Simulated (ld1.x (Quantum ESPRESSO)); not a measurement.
## Pseudopotential generation for Sn

Tin (Sn, Z = 50), core [Kr] 4d10, reference valence 5s1 5p0 (an ion of charge +3), valence charge 4. Level asked for: PAW potential, PBEsol, scalar-relativistic, made with ld1.x (Quantum ESPRESSO) 7.5.

**The input**
```
 &input
   title='Sn', zed=50., rel=1, dft='PBESOL', iswitch=3,
   config='[Kr] 4d10 5s1 5p0 5d-2',
   nld=3, rlderiv=1.95, eminld=-5.0, emaxld=5.0, deld=0.02
 /
 &inputp
   pseudotype=3, lpaw=.true., tm=.true., lloc=-1, rcloc=1.35,
   nlcc=.false.,
   which_augfun='BESSEL', rmatch_augfun=1.05,
   file_pseudopw='Sn.UPF', file_wfcaegen='ae.wfc', file_wfcncgen='nc.wfc', file_beta='beta', file_chi='chi', file_wfcusgen='us.wfc'
 /
5
5S  1  0   1.00   0.00  1.35  1.80  0.0
5S  1  0   0.00  -1.40  1.35  1.80  0.0
5P  2  1   0.00   0.00  1.40  1.75  0.0
5P  2  1   0.00  -1.30  1.40  1.75  0.0
5D  3  2  -2.00   0.45  1.20  1.55  0.0
 &test
   configts(1)='5s1 5p0'
 /
```

Hardware: 1 CPU thread, shared host.

Launched with:
```bash
ld1.x < Sn.in > Sn.out
```

**Log**
```
     Program LD1 v.7.5

     !!!!!!!!!!!!!!!!!!! WARNING !!!!!!!!!!!!!!!!!!!!!!!
     Message from routine ld1_readin:
     US requires at least two energies per channel 5D
     !!!!!!!!!!!!!!!!!!!!!!!!!!!!!!!!!!!!!!!!!!!!!!!!!!!
     --------------------------- All-electron run ----------------------------

     Sn
     scalar relativistic calculation

     atomic number is 50.00
     dft =PBESOL   lsd =0 sic =0 latt =0  beta=0.20 tr2=1.0E-14
     Exchange-correlation= PBESOL
                           (   1   4  10   8   0   0   0)
     mesh =1243 r(mesh) = 100.78374 a.u. xmin = -7.00 dx = 0.01250
     1 Ry =  13.60569312 eV, c = 137.03599908

     n l     nl                  e(Ry)          e(Ha)          e(eV)
     1 0     1S 1( 2.00)     -2133.5928     -1066.7964    -29029.0090
     2 0     2S 1( 2.00)      -323.9657      -161.9828     -4407.7773
     2 1     2P 1( 6.00)      -291.0986      -145.5493     -3960.5976
     3 0     3S 1( 2.00)       -64.2578       -32.1289      -874.2719
     3 1     3P 1( 6.00)       -53.5187       -26.7593      -728.1583
     4 0     4S 1( 2.00)       -12.0021        -6.0011      -163.2969
     4 1     4P 1( 6.00)        -8.7532        -4.3766      -119.0938
     3 2     3D 1(10.00)       -36.9739       -18.4870      -503.0560
     4 2     4D 1(10.00)        -4.0467        -2.0234       -55.0587
     5 0     5S 1( 1.00)        -2.6430        -1.3215       -35.9605
     5 1     5P 1( 0.00)        -1.9631        -0.9816       -26.7094

     final scf error:  8.7E-15 reached in  20 iterations

     Etot =  -12345.095215 Ry,   -6172.547608 Ha, -167963.577076 eV

     Ekin =   12888.660135 Ry,    6444.330068 Ha,  175359.154568 eV
     Encl =  -29757.155039 Ry,  -14878.577519 Ha, -404866.719669 eV
     Eh   =    4845.846006 Ry,    2422.923003 Ha,   65931.093684 eV
     Exc  =    -322.446318 Ry,    -161.223159 Ha,   -4387.105658 eV

     normalization and overlap integrals

     s(1S/1S) =  1.000000  <r> =   0.0291  <r2> =    0.0011  r(max) =   0.0188
     s(2S/2S) =  1.000000  <r> =   0.1256  <r2> =    0.0186  r(max) =   0.1068
     s(2P/2P) =  1.000000  <r> =   0.1096  <r2> =    0.0147  r(max) =   0.0853
     s(3S/3S) =  1.000000  <r> =   0.3396  <r2> =    0.1318  r(max) =   0.3090
     s(3P/3P) =  1.000000  <r> =   0.3379  <r2> =    0.1325  r(max) =   0.3013
     s(4S/4S) =  1.000000  <r> =   0.8183  <r2> =    0.7577  r(max) =   0.7412
     s(4P/4P) =  1.000000  <r> =   0.8848  <r2> =    0.8944  r(max) =   0.7890
     s(3D/3D) =  1.000000  <r> =   0.3147  <r2> =    0.1176  r(max) =   0.2498
     s(4D/4D) =  1.000000  <r> =   1.0811  <r2> =    1.3788  r(max) =   0.8829
     s(5S/5S) =  1.000000  <r> =   2.1121  <r2> =    5.0022  r(max) =   1.8926
     s(5P/5P) =  1.000000  <r> =   2.4759  <r2> =    6.8921  r(max) =   2.1989

     ------------------------ End of All-electron run ------------------------

     --------------------- Generating PAW atomic setup --------------------

      Generating local potential from pseudized AE potential:
      Matching radius rcloc =   1.3500

      Local pseudo, rcloc= 1.334 Estimated cut-off energy=    13.35 Ry

      Computing core charge for PAW:

       r > 2.01 : true rho core
       r < 2.01 : rho core = a sin(br)/r    a=   1.60  b=   1.37

      Integrated core pseudo-charge :   2.91
      Wfc-us  5S rcutus= 1.800  Estimated cut-off energy=    13.36 Ry
      Wfc-us  5S rcutus= 1.800  Estimated cut-off energy=    14.99 Ry
      Wfc-us  5P rcutus= 1.756  Estimated cut-off energy=    22.53 Ry
      Wfc-us  5P rcutus= 1.756  Estimated cut-off energy=    23.22 Ry
      Wfc-us  5D rcutus= 1.550  Estimated cut-off energy=    88.18 Ry

     Required augmentation: BESSEL   radius:    1.050000
     Suggested rho cutoff for augmentation:  89.75 Ry

 %%%%%%%%%%%%%%%%%%%%%%%%%%%%%%%%%%%%%%%%%%%%%%%%%%%%%%%%%%%%%%%%%%%%%%%%%%%%%%
     Error in routine new_paw_hamiltonian (1):
     negative rho
 %%%%%%%%%%%%%%%%%%%%%%%%%%%%%%%%%%%%%%%%%%%%%%%%%%%%%%%%%%%%%%%%%%%%%%%%%%%%%%

     stopping ...
```

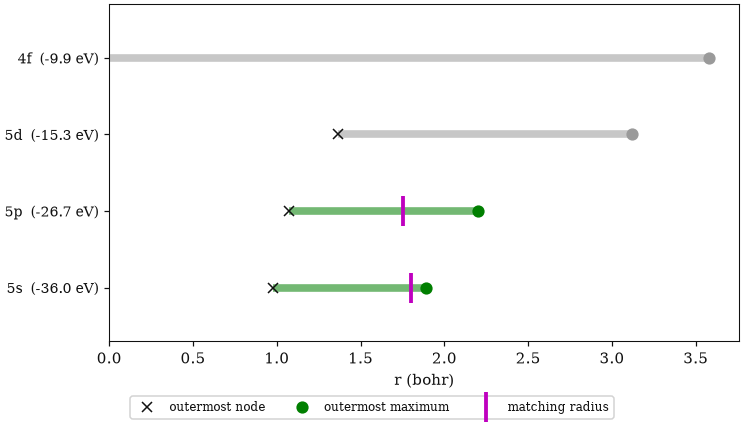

**Figure 1.** Outer shells of the all-electron reference atom: each bar runs from the outermost node (or the nucleus) to the outermost maximum of u(r); the tick is the radius chosen for the pseudo-wave. Shells without a tick have no pseudo-wave of their own. Levels, nodes and maxima are from ld1.x, scalar-relativistic.

- Radii against the shells: 5s: 1.80 bohr, between node and maximum; 5p: 1.75 bohr, between node and maximum.

**What the run reported**

- outcome: ended with an error

**Diagnosis**

The generator stopped with the message “new_paw_hamiltonian: negative rho”. In words: the spherical valence density built from the smooth waves and the augmentation charge turned negative at some radius.

Timing: the run behind this lasted 0.18 s of wall time on one thread (processor not recorded).
